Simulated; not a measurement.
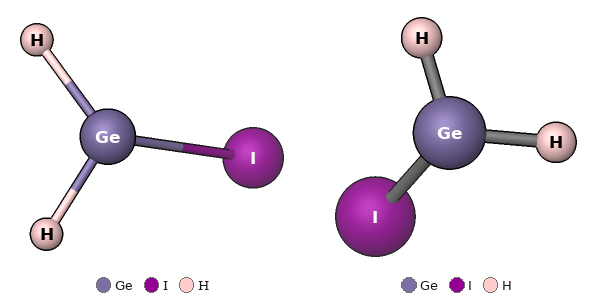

Figure made from data computed with an electronic-structure code.

Both panels show the same species.

State: neutral, doublet. Geometry: moved along internal coordinates away from the minimum.

Description:

Formula GeH₂I. SMILES: `[GeH2][I]`. It is an open-shell species. Coordination: 1 Ge trigonal pyramidal.

The PBE-D4/def2-TZVPP run behind this (4 atoms in its input) needed 0.9 s of wall time on 4 threads (processor not recorded). The program was a development build.
